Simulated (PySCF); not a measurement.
# Run report: WNH, frequency calculation

- system: WNH
- method: RKS-based PBE0, W def2-TZVP with ECP60, N def2-TZVP, H def2-TZVP; non-relativistic Hamiltonian with a scalar-relativistic core potential; density fitting (PySCF 2.14.0)

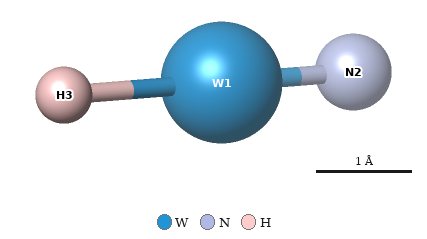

The input geometry (ball-and-stick view, seen at a tilt; atoms are numbered from 1 in the order of the input). Sticks mark near contacts. Bond lengths as drawn: H–W 1.96 Å and N–W 1.64 Å.

### The input
```python
from pyscf import gto, scf, dft
mol = gto.M(atom='''
W     -0.000000     0.000000     0.105643
N      0.000000     0.000000    -1.536310
H     -0.000000    -0.000000     2.070285''',
    basis={'W': 'def2-TZVP', 'N': 'def2-TZVP', 'H': 'def2-TZVP'},
    ecp={'W': 'def2-TZVP'},
    charge=0, spin=0)
mf = dft.RKS(mol, xc='PBE0')
mf.grids.atom_grid = (75, 302)
aux = {'W': 'def2-universal-JKFIT', 'N': 'def2-universal-JKFIT', 'H': 'def2-universal-JKFIT'}
mf = mf.density_fit(auxbasis=aux)
mf.conv_tol = 1e-09
mf.diis_space = 10
mf.max_cycle = 60
mf.verbose = 4
mf.kernel()
```

The script is an equivalent of the set-up of the self-consistent field. The run itself was carried out by a driver, which started from the orbitals of the step before it where there was one and computed the further properties.

Launched with:
```bash
OMP_NUM_THREADS=2 python axn.py task.json out
```

### Log
```
init E= -122.192606009528
  HOMO = -0.215476762352925  LUMO = -0.129524114161979  gap/eV = 2.33889
cycle= 1 E= -122.192606009443  delta_E= 8.52e-11  |g|= 2.07e-05  |ddm|= 1.25e-05
  HOMO = -0.215480147006845  LUMO = -0.129524277263966  gap/eV = 2.33898
cycle= 2 E= -122.192606008046  delta_E= 1.4e-09  |g|= 8.38e-05  |ddm|= 5.06e-05
  HOMO = -0.215477399190027  LUMO = -0.129524152563011  gap/eV = 2.33891
cycle= 3 E= -122.192606009531  delta_E= -1.49e-09  |g|= 2.84e-07  |ddm|= 4.08e-05
  HOMO = -0.215477426380948  LUMO = -0.129524155528173  gap/eV = 2.33891
cycle= 4 E= -122.192606009533  delta_E= -1.73e-12  |g|= 2.87e-08  |ddm|= 3.89e-07
  HOMO = -0.215477420913293  LUMO = -0.129524149949841  gap/eV = 2.33891
Extra cycle  E= -122.192606009533  delta_E=    0  |g|= 3.3e-08  |ddm|= 5.97e-08
converged SCF energy = -122.192606009533
```

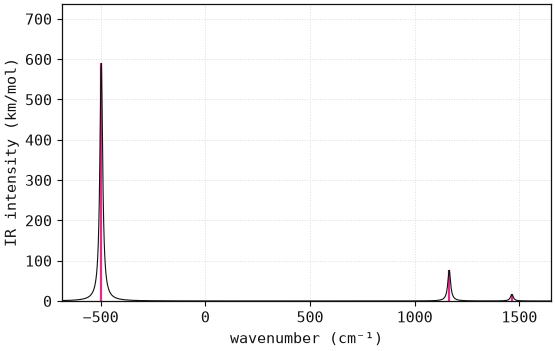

Harmonic infrared spectrum, unscaled: sticks (degenerate modes added up, dark ones marked on the axis) with a Lorentzian envelope of 16 cm⁻¹ full width, scaled to the tallest stick; imaginary modes are drawn at negative wavenumbers. 4 modes from 497i to 1464 cm⁻¹, 2 imaginary beyond 8i (497i, 497i cm⁻¹): not a minimum. The strongest line is at 497i cm⁻¹ (589 km/mol). All modes, in cm⁻¹ (km/mol): 497i (295), 497i (295), 1165 (76), 1464 (16.3).

### Summary

```json
{"quantity": "outcome", "value": "converged"}
{"quantity": "total energy", "value": "−122.192606 hartree"}
{"quantity": "HOMO", "value": "−5.86 eV"}
{"quantity": "LUMO", "value": "−3.52 eV"}
{"quantity": "zero-point energy", "value": "0.005990 hartree"}
{"quantity": "dipole moment", "value": "0.87 D"}
{"quantity": "wavenumbers, lowest and highest", "value": "497i and 1464 cm⁻¹"}
{"quantity": "hardware", "value": "2 threads of Arm Neoverse V1, 24 GiB of memory available, shared host"}
{"quantity": "wall time", "value": "15 s (CPU time 27 s)"}
{"quantity": "peak memory", "value": "0.75 GiB"}
```
